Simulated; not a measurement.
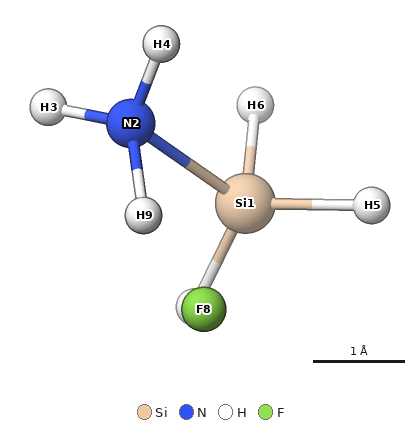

The structure as given in the input (ball-and-stick view, seen at a tilt; atoms are numbered from 1 in the order of the input). Bond lengths as drawn: H–N 1.03 to 1.21 Å, H–Si 1.50 to 1.53 Å and N–Si 1.90 Å.

Molecular dynamics of SiNH₆F (part 1 of 4)

The run: molecular dynamics of SiNH₆F. Method and program: RKS PBE/def2-SVP.

It belongs to a series of runs on one base structure; here: dynamics from the highest image of the converged band. Figures and captions count atoms from 1; the log counts them from 0 in places.

The input
```yaml
crystal:
  periodic: [false, false, false]
  atoms:
    - { symbol: Si, position_ang: [0.077976, -0.101742, 0.099634] }
    - { symbol: "N", position_ang: [0.121873, -0.171001, 2.00114] }
    - { symbol: H, position_ang: [-0.801123, -0.230815, 2.450646] }
    - { symbol: H, position_ang: [0.648671, 0.594054, 2.442549] }
    - { symbol: H, position_ang: [1.387195, 0.251181, -0.537846] }
    - { symbol: H, position_ang: [-0.691822, 1.21568, -0.032997] }
    - { symbol: H, position_ang: [-0.875538, -1.070502, -0.5305] }
    - { symbol: F, position_ang: [1.079236, -1.810646, 0.748719] }
    - { symbol: H, position_ang: [0.714531, -1.196408, 1.757955] }
basis:
  gaussian: { orbitals: def2-SVP }
hamiltonian:
  xc: pbe
md:
  timestep: 0.5
  n_steps: 200
  ensemble: nve
  temperature: 100.0
  initial_velocities: maxwell_boltzmann
  seed: 7304
```

Hardware: 1 thread of Arm Neoverse V2, 24 GiB of memory available, shared host.

Launched with:
```bash
dft run input.yaml --threads 1 --pin off --max-ram 2048MiB --backend cpu --events-out ev --progress --plain --runs-dir out
```

Log
```
Engine: dft, aarch64-unknown-linux-gnu
Functional definition: PBE
  parameter kappa = 0.804
  parameter beta = 0.06672455060314922
  exchange = pbe_x(kappa = kappa, mu = beta*pi^2/3)
  correlation = pbe_c(beta = beta)
864 factors; their error is unknown
mean field evaluation 1: about -12161.6400 eV, gradient 5.7e1 eV
mean field evaluation 2: about -12149.5197 eV, gradient 9.4e1 eV
mean field evaluation 4: about -12167.7724 eV, gradient 2.2e0 eV
mean field evaluation 8: about -12167.7821 eV, gradient 1.3e-1 eV
mean field evaluation 16: about -12167.7248 eV, gradient 3.8e-5 eV
mean field -12167.72482967 eV, -447.1556399102 hartree, gradient 3.8e-5 eV, S^2 0.000000; 0 other end points of the search recorded, 0 dependent functions left out
the calculation of the forces begins
reference -12167.72486119 eV, -447.1556410687 hartree; 18, 18 occupied and 58, 58 virtual orbitals, 864 factors
md step     0: t =     0.00 fs  T =   100.0 K  F+E_penalty+E_count = -12167.72482967 eV  E_kin = 0.090482 eV  conserved = -12167.63434767 eV  (25 SCF iters)
these checks for a lower state are left out or cut short: starts, cluster_reference, orbital_swaps, neighbouring_geometries, increment
864 factors; their error is unknown
mean field -12167.72312578 eV, -447.1555772935 hartree, gradient 2.3e-5 eV, S^2 0.000000; 0 other end points of the search recorded, 0 dependent functions left out
the calculation of the forces begins
reference -12167.72315734 eV, -447.1555784534 hartree; 18, 18 occupied and 58, 58 virtual orbitals, 864 factors
md step     1: t =     0.50 fs  T =    98.2 K  F+E_penalty+E_count = -12167.72312578 eV  E_kin = 0.088812 eV  conserved = -12167.63431345 eV  (28 SCF iters)
[... from here on the SCF iterations and repeated set-up lines of each step are left out, up to the last step ...]
md step     2: t =     1.00 fs  T =    93.0 K  F+E_penalty+E_count = -12167.71841446 eV  E_kin = 0.084181 eV  conserved = -12167.63423333 eV  (29 SCF iters)
md step     3: t =     1.50 fs  T =    86.0 K  F+E_penalty+E_count = -12167.71193336 eV  E_kin = 0.077796 eV  conserved = -12167.63413751 eV  (29 SCF iters)
md step     4: t =     2.00 fs  T =    78.6 K  F+E_penalty+E_count = -12167.70518632 eV  E_kin = 0.071131 eV  conserved = -12167.63405527 eV  (29 SCF iters)
md step     5: t =     2.50 fs  T =    72.3 K  F+E_penalty+E_count = -12167.69946717 eV  E_kin = 0.065458 eV  conserved = -12167.63400957 eV  (29 SCF iters)
md step     6: t =     3.00 fs  T =    68.0 K  F+E_penalty+E_count = -12167.69549947 eV  E_kin = 0.061490 eV  conserved = -12167.63400956 eV  (29 SCF iters)
md step     7: t =     3.50 fs  T =    65.5 K  F+E_penalty+E_count = -12167.69329102 eV  E_kin = 0.059242 eV  conserved = -12167.63404949 eV  (29 SCF iters)
md step     8: t =     4.00 fs  T =    64.2 K  F+E_penalty+E_count = -12167.69222629 eV  E_kin = 0.058116 eV  conserved = -12167.63411066 eV  (29 SCF iters)
md step     9: t =     4.50 fs  T =    63.2 K  F+E_penalty+E_count = -12167.69136437 eV  E_kin = 0.057198 eV  conserved = -12167.63416671 eV  (29 SCF iters)
md step    10: t =     5.00 fs  T =    61.5 K  F+E_penalty+E_count = -12167.68985275 eV  E_kin = 0.055660 eV  conserved = -12167.63419260 eV  (29 SCF iters)
md step    11: t =     5.50 fs  T =    58.7 K  F+E_penalty+E_count = -12167.68731405 eV  E_kin = 0.053139 eV  conserved = -12167.63417551 eV  (29 SCF iters)
md step    12: t =     6.00 fs  T =    55.2 K  F+E_penalty+E_count = -12167.68403689 eV  E_kin = 0.049914 eV  conserved = -12167.63412316 eV  (29 SCF iters)
md step    13: t =     6.50 fs  T =    51.7 K  F+E_penalty+E_count = -12167.68084470 eV  E_kin = 0.046781 eV  conserved = -12167.63406394 eV  (29 SCF iters)
md step    14: t =     7.00 fs  T =    49.3 K  F+E_penalty+E_count = -12167.67865270 eV  E_kin = 0.044619 eV  conserved = -12167.63403332 eV  (29 SCF iters)
md step    15: t =     7.50 fs  T =    48.5 K  F+E_penalty+E_count = -12167.67792114 eV  E_kin = 0.043866 eV  conserved = -12167.63405481 eV  (29 SCF iters)
md step    16: t =     8.00 fs  T =    48.8 K  F+E_penalty+E_count = -12167.67831418 eV  E_kin = 0.044193 eV  conserved = -12167.63412125 eV  (29 SCF iters)
md step    17: t =     8.50 fs  T =    49.3 K  F+E_penalty+E_count = -12167.67880308 eV  E_kin = 0.044602 eV  conserved = -12167.63420090 eV  (26 SCF iters)
md step    18: t =     9.00 fs  T =    48.5 K  F+E_penalty+E_count = -12167.67816116 eV  E_kin = 0.043909 eV  conserved = -12167.63425229 eV  (29 SCF iters)
md step    19: t =     9.50 fs  T =    45.7 K  F+E_penalty+E_count = -12167.67558383 eV  E_kin = 0.041334 eV  conserved = -12167.63425005 eV  (29 SCF iters)
md step    20: t =    10.00 fs  T =    40.8 K  F+E_penalty+E_count = -12167.67109137 eV  E_kin = 0.036898 eV  conserved = -12167.63419343 eV  (29 SCF iters)
md step    21: t =    10.50 fs  T =    34.8 K  F+E_penalty+E_count = -12167.66555016 eV  E_kin = 0.031447 eV  conserved = -12167.63410346 eV  (29 SCF iters)
md step    22: t =    11.00 fs  T =    29.1 K  F+E_penalty+E_count = -12167.66034937 eV  E_kin = 0.026336 eV  conserved = -12167.63401299 eV  (30 SCF iters)
md step    23: t =    11.50 fs  T =    25.4 K  F+E_penalty+E_count = -12167.65690214 eV  E_kin = 0.022951 eV  conserved = -12167.63395117 eV  (30 SCF iters)
md step    24: t =    12.00 fs  T =    24.6 K  F+E_penalty+E_count = -12167.65617958 eV  E_kin = 0.022243 eV  conserved = -12167.63393632 eV  (22 SCF iters)
md step    25: t =    12.50 fs  T =    27.0 K  F+E_penalty+E_count = -12167.65841735 eV  E_kin = 0.024446 eV  conserved = -12167.63397152 eV  (22 SCF iters)
md step    26: t =    13.00 fs  T =    32.1 K  F+E_penalty+E_count = -12167.66306388 eV  E_kin = 0.029019 eV  conserved = -12167.63404509 eV  (30 SCF iters)
md step    27: t =    13.50 fs  T =    38.5 K  F+E_penalty+E_count = -12167.66896559 eV  E_kin = 0.034831 eV  conserved = -12167.63413412 eV  (30 SCF iters)
md step    28: t =    14.00 fs  T =    44.8 K  F+E_penalty+E_count = -12167.67473179 eV  E_kin = 0.040521 eV  conserved = -12167.63421044 eV  (29 SCF iters)
md step    29: t =    14.50 fs  T =    49.7 K  F+E_penalty+E_count = -12167.67918032 eV  E_kin = 0.044932 eV  conserved = -12167.63424801 eV  (29 SCF iters)
md step    30: t =    15.00 fs  T =    52.5 K  F+E_penalty+E_count = -12167.68173523 eV  E_kin = 0.047500 eV  conserved = -12167.63423546 eV  (29 SCF iters)
md step    31: t =    15.50 fs  T =    53.5 K  F+E_penalty+E_count = -12167.68261404 eV  E_kin = 0.048436 eV  conserved = -12167.63417853 eV  (29 SCF iters)
md step    32: t =    16.00 fs  T =    53.7 K  F+E_penalty+E_count = -12167.68271005 eV  E_kin = 0.048605 eV  conserved = -12167.63410527 eV  (29 SCF iters)
md step    33: t =    16.50 fs  T =    54.3 K  F+E_penalty+E_count = -12167.68316059 eV  E_kin = 0.049108 eV  conserved = -12167.63405220 eV  (29 SCF iters)
md step    34: t =    17.00 fs  T =    56.1 K  F+E_penalty+E_count = -12167.68479170 eV  E_kin = 0.050748 eV  conserved = -12167.63404383 eV  (29 SCF iters)
md step    35: t =    17.50 fs  T =    59.3 K  F+E_penalty+E_count = -12167.68773313 eV  E_kin = 0.053652 eV  conserved = -12167.63408069 eV  (29 SCF iters)
md step    36: t =    18.00 fs  T =    63.3 K  F+E_penalty+E_count = -12167.69141526 eV  E_kin = 0.057278 eV  conserved = -12167.63413775 eV  (26 SCF iters)
md step    37: t =    18.50 fs  T =    67.2 K  F+E_penalty+E_count = -12167.69494680 eV  E_kin = 0.060765 eV  conserved = -12167.63418170 eV  (29 SCF iters)
md step    38: t =    19.00 fs  T =    70.1 K  F+E_penalty+E_count = -12167.69763030 eV  E_kin = 0.063441 eV  conserved = -12167.63418888 eV  (29 SCF iters)
md step    39: t =    19.50 fs  T =    72.0 K  F+E_penalty+E_count = -12167.69932859 eV  E_kin = 0.065172 eV  conserved = -12167.63415686 eV  (29 SCF iters)
md step    40: t =    20.00 fs  T =    73.4 K  F+E_penalty+E_count = -12167.70051270 eV  E_kin = 0.066411 eV  conserved = -12167.63410197 eV  (29 SCF iters)
md step    41: t =    20.50 fs  T =    75.1 K  F+E_penalty+E_count = -12167.70201759 eV  E_kin = 0.067968 eV  conserved = -12167.63404919 eV  (29 SCF iters)
md step    42: t =    21.00 fs  T =    78.1 K  F+E_penalty+E_count = -12167.70465653 eV  E_kin = 0.070636 eV  conserved = -12167.63402034 eV  (29 SCF iters)
md step    43: t =    21.50 fs  T =    82.7 K  F+E_penalty+E_count = -12167.70887204 eV  E_kin = 0.074844 eV  conserved = -12167.63402835 eV  (29 SCF iters)
md step    44: t =    22.00 fs  T =    88.9 K  F+E_penalty+E_count = -12167.71453908 eV  E_kin = 0.080467 eV  conserved = -12167.63407186 eV  (29 SCF iters)
md step    45: t =    22.50 fs  T =    96.0 K  F+E_penalty+E_count = -12167.72097729 eV  E_kin = 0.086839 eV  conserved = -12167.63413848 eV  (29 SCF iters)
md step    46: t =    23.00 fs  T =   102.7 K  F+E_penalty+E_count = -12167.72714782 eV  E_kin = 0.092940 eV  conserved = -12167.63420757 eV  (28 SCF iters)
md step    47: t =    23.50 fs  T =   108.0 K  F+E_penalty+E_count = -12167.73198172 eV  E_kin = 0.097726 eV  conserved = -12167.63425580 eV  (29 SCF iters)
md step    48: t =    24.00 fs  T =   111.1 K  F+E_penalty+E_count = -12167.73475155 eV  E_kin = 0.100488 eV  conserved = -12167.63426361 eV  (29 SCF iters)
md step    49: t =    24.50 fs  T =   111.8 K  F+E_penalty+E_count = -12167.73537440 eV  E_kin = 0.101152 eV  conserved = -12167.63422256 eV  (29 SCF iters)
md step    50: t =    25.00 fs  T =   110.9 K  F+E_penalty+E_count = -12167.73452190 eV  E_kin = 0.100377 eV  conserved = -12167.63414450 eV  (29 SCF iters)
md step    51: t =    25.50 fs  T =   109.8 K  F+E_penalty+E_count = -12167.73343277 eV  E_kin = 0.099374 eV  conserved = -12167.63405868 eV  (29 SCF iters)
md step    52: t =    26.00 fs  T =   109.9 K  F+E_penalty+E_count = -12167.73345251 eV  E_kin = 0.099451 eV  conserved = -12167.63400167 eV  (29 SCF iters)
md step    53: t =    26.50 fs  T =   112.2 K  F+E_penalty+E_count = -12167.73547349 eV  E_kin = 0.101476 eV  conserved = -12167.63399756 eV  (29 SCF iters)
md step    54: t =    27.00 fs  T =   116.6 K  F+E_penalty+E_count = -12167.73956473 eV  E_kin = 0.105520 eV  conserved = -12167.63404520 eV  (26 SCF iters)
md step    55: t =    27.50 fs  T =   122.5 K  F+E_penalty+E_count = -12167.74500027 eV  E_kin = 0.110883 eV  conserved = -12167.63411690 eV  (28 SCF iters)
md step    56: t =    28.00 fs  T =   128.8 K  F+E_penalty+E_count = -12167.75067798 eV  E_kin = 0.116502 eV  conserved = -12167.63417602 eV  (29 SCF iters)
md step    57: t =    28.50 fs  T =   134.3 K  F+E_penalty+E_count = -12167.75567950 eV  E_kin = 0.121483 eV  conserved = -12167.63419692 eV  (29 SCF iters)
md step    58: t =    29.00 fs  T =   138.7 K  F+E_penalty+E_count = -12167.75966901 eV  E_kin = 0.125493 eV  conserved = -12167.63417609 eV  (28 SCF iters)
md step    59: t =    29.50 fs  T =   142.4 K  F+E_penalty+E_count = -12167.76295828 eV  E_kin = 0.128829 eV  conserved = -12167.63412883 eV  (28 SCF iters)
md step    60: t =    30.00 fs  T =   146.1 K  F+E_penalty+E_count = -12167.76627114 eV  E_kin = 0.132190 eV  conserved = -12167.63408075 eV  (29 SCF iters)
md step    61: t =    30.50 fs  T =   150.6 K  F+E_penalty+E_count = -12167.77036235 eV  E_kin = 0.136310 eV  conserved = -12167.63405262 eV  (29 SCF iters)
md step    62: t =    31.00 fs  T =   156.5 K  F+E_penalty+E_count = -12167.77568506 eV  E_kin = 0.141630 eV  conserved = -12167.63405461 eV  (29 SCF iters)
md step    63: t =    31.50 fs  T =   163.7 K  F+E_penalty+E_count = -12167.78221959 eV  E_kin = 0.148134 eV  conserved = -12167.63408562 eV  (29 SCF iters)
md step    64: t =    32.00 fs  T =   171.7 K  F+E_penalty+E_count = -12167.78949137 eV  E_kin = 0.155357 eV  conserved = -12167.63413404 eV  (28 SCF iters)
md step    65: t =    32.50 fs  T =   179.7 K  F+E_penalty+E_count = -12167.79674828 eV  E_kin = 0.162566 eV  conserved = -12167.63418256 eV  (28 SCF iters)
md step    66: t =    33.00 fs  T =   186.8 K  F+E_penalty+E_count = -12167.80323029 eV  E_kin = 0.169016 eV  conserved = -12167.63421386 eV  (28 SCF iters)
md step    67: t =    33.50 fs  T =   192.6 K  F+E_penalty+E_count = -12167.80845384 eV  E_kin = 0.174240 eV  conserved = -12167.63421421 eV  (28 SCF iters)
md step    68: t =    34.00 fs  T =   197.0 K  F+E_penalty+E_count = -12167.81242945 eV  E_kin = 0.178250 eV  conserved = -12167.63417912 eV  (28 SCF iters)
md step    69: t =    34.50 fs  T =   200.7 K  F+E_penalty+E_count = -12167.81571866 eV  E_kin = 0.181600 eV  conserved = -12167.63411902 eV  (28 SCF iters)
md step    70: t =    35.00 fs  T =   204.7 K  F+E_penalty+E_count = -12167.81925978 eV  E_kin = 0.185201 eV  conserved = -12167.63405913 eV  (28 SCF iters)
md step    71: t =    35.50 fs  T =   209.9 K  F+E_penalty+E_count = -12167.82398043 eV  E_kin = 0.189952 eV  conserved = -12167.63402818 eV  (28 SCF iters)
md step    72: t =    36.00 fs  T =   217.0 K  F+E_penalty+E_count = -12167.83035368 eV  E_kin = 0.196310 eV  conserved = -12167.63404338 eV  (28 SCF iters)
md step    73: t =    36.50 fs  T =   225.5 K  F+E_penalty+E_count = -12167.83813287 eV  E_kin = 0.204032 eV  conserved = -12167.63410041 eV  (26 SCF iters)
md step    74: t =    37.00 fs  T =   234.6 K  F+E_penalty+E_count = -12167.84643261 eV  E_kin = 0.212261 eV  conserved = -12167.63417172 eV  (28 SCF iters)
md step    75: t =    37.50 fs  T =   243.1 K  F+E_penalty+E_count = -12167.85414294 eV  E_kin = 0.219919 eV  conserved = -12167.63422360 eV  (28 SCF iters)
md step    76: t =    38.00 fs  T =   250.0 K  F+E_penalty+E_count = -12167.86044677 eV  E_kin = 0.226213 eV  conserved = -12167.63423338 eV  (28 SCF iters)
md step    77: t =    38.50 fs  T =   255.3 K  F+E_penalty+E_count = -12167.86517228 eV  E_kin = 0.230972 eV  conserved = -12167.63419979 eV  (27 SCF iters)
md step    78: t =    39.00 fs  T =   259.4 K  F+E_penalty+E_count = -12167.86882270 eV  E_kin = 0.234682 eV  conserved = -12167.63414102 eV  (27 SCF iters)
md step    79: t =    39.50 fs  T =   263.3 K  F+E_penalty+E_count = -12167.87230910 eV  E_kin = 0.238227 eV  conserved = -12167.63408218 eV  (27 SCF iters)
md step    80: t =    40.00 fs  T =   268.0 K  F+E_penalty+E_count = -12167.87655154 eV  E_kin = 0.242505 eV  conserved = -12167.63404671 eV  (28 SCF iters)
md step    81: t =    40.50 fs  T =   274.2 K  F+E_penalty+E_count = -12167.88212041 eV  E_kin = 0.248075 eV  conserved = -12167.63404547 eV  (28 SCF iters)
md step    82: t =    41.00 fs  T =   281.8 K  F+E_penalty+E_count = -12167.88905453 eV  E_kin = 0.254978 eV  conserved = -12167.63407690 eV  (28 SCF iters)
md step    83: t =    41.50 fs  T =   290.4 K  F+E_penalty+E_count = -12167.89688376 eV  E_kin = 0.262755 eV  conserved = -12167.63412834 eV  (28 SCF iters)
md step    84: t =    42.00 fs  T =   299.1 K  F+E_penalty+E_count = -12167.90482540 eV  E_kin = 0.270644 eV  conserved = -12167.63418104 eV  (28 SCF iters)
md step    85: t =    42.50 fs  T =   307.1 K  F+E_penalty+E_count = -12167.91207984 eV  E_kin = 0.277865 eV  conserved = -12167.63421490 eV  (28 SCF iters)
md step    86: t =    43.00 fs  T =   313.8 K  F+E_penalty+E_count = -12167.91814166 eV  E_kin = 0.283926 eV  conserved = -12167.63421596 eV  (28 SCF iters)
md step    87: t =    43.50 fs  T =   319.2 K  F+E_penalty+E_count = -12167.92302573 eV  E_kin = 0.288846 eV  conserved = -12167.63417981 eV  (28 SCF iters)
md step    88: t =    44.00 fs  T =   324.0 K  F+E_penalty+E_count = -12167.92732129 eV  E_kin = 0.293204 eV  conserved = -12167.63411740 eV  (28 SCF iters)
md step    89: t =    44.50 fs  T =   329.3 K  F+E_penalty+E_count = -12167.93200645 eV  E_kin = 0.297951 eV  conserved = -12167.63405549 eV  (28 SCF iters)
md step    90: t =    45.00 fs  T =   336.0 K  F+E_penalty+E_count = -12167.93804175 eV  E_kin = 0.304018 eV  conserved = -12167.63402410 eV  (28 SCF iters)
md step    91: t =    45.50 fs  T =   344.7 K  F+E_penalty+E_count = -12167.94590530 eV  E_kin = 0.311863 eV  conserved = -12167.63404263 eV  (28 SCF iters)
md step    92: t =    46.00 fs  T =   355.0 K  F+E_penalty+E_count = -12167.95530234 eV  E_kin = 0.321196 eV  conserved = -12167.63410636 eV  (24 SCF iters)
md step    93: t =    46.50 fs  T =   365.9 K  F+E_penalty+E_count = -12167.96524271 eV  E_kin = 0.331056 eV  conserved = -12167.63418674 eV  (28 SCF iters)
md step    94: t =    47.00 fs  T =   376.0 K  F+E_penalty+E_count = -12167.97448007 eV  E_kin = 0.340233 eV  conserved = -12167.63424672 eV  (28 SCF iters)
md step    95: t =    47.50 fs  T =   384.4 K  F+E_penalty+E_count = -12167.98208567 eV  E_kin = 0.347827 eV  conserved = -12167.63425865 eV  (28 SCF iters)
md step    96: t =    48.00 fs  T =   390.8 K  F+E_penalty+E_count = -12167.98786214 eV  E_kin = 0.353641 eV  conserved = -12167.63422075 eV  (28 SCF iters)
md step    97: t =    48.50 fs  T =   395.9 K  F+E_penalty+E_count = -12167.99238958 eV  E_kin = 0.358238 eV  conserved = -12167.63415189 eV  (28 SCF iters)
md step    98: t =    49.00 fs  T =   400.8 K  F+E_penalty+E_count = -12167.99673189 eV  E_kin = 0.362649 eV  conserved = -12167.63408271 eV  (28 SCF iters)
md step    99: t =    49.50 fs  T =   406.6 K  F+E_penalty+E_count = -12168.00196870 eV  E_kin = 0.367929 eV  conserved = -12167.63403998 eV  (28 SCF iters)
md step   100: t =    50.00 fs  T =   414.2 K  F+E_penalty+E_count = -12168.00877723 eV  E_kin = 0.374740 eV  conserved = -12167.63403716 eV  (28 SCF iters)
md step   101: t =    50.50 fs  T =   423.4 K  F+E_penalty+E_count = -12168.01721151 eV  E_kin = 0.383139 eV  conserved = -12167.63407294 eV  (28 SCF iters)
md step   102: t =    51.00 fs  T =   433.9 K  F+E_penalty+E_count = -12168.02671625 eV  E_kin = 0.392582 eV  conserved = -12167.63413426 eV  (28 SCF iters)
md step   103: t =    51.50 fs  T =   444.4 K  F+E_penalty+E_count = -12168.03632898 eV  E_kin = 0.402128 eV  conserved = -12167.63420114 eV  (28 SCF iters)
md step   104: t =    52.00 fs  T =   453.9 K  F+E_penalty+E_count = -12168.04499213 eV  E_kin = 0.410739 eV  conserved = -12167.63425331 eV  (28 SCF iters)
md step   105: t =    52.50 fs  T =   461.5 K  F+E_penalty+E_count = -12168.05188568 eV  E_kin = 0.417613 eV  conserved = -12167.63427316 eV  (27 SCF iters)
```

The PBE/def2-SVP dynamics run behind this (9 atoms in its input) took 5.3 min (wall time) on one thread of Arm Neoverse V2. The machine was shared, so the time is rough. The program was a development build.
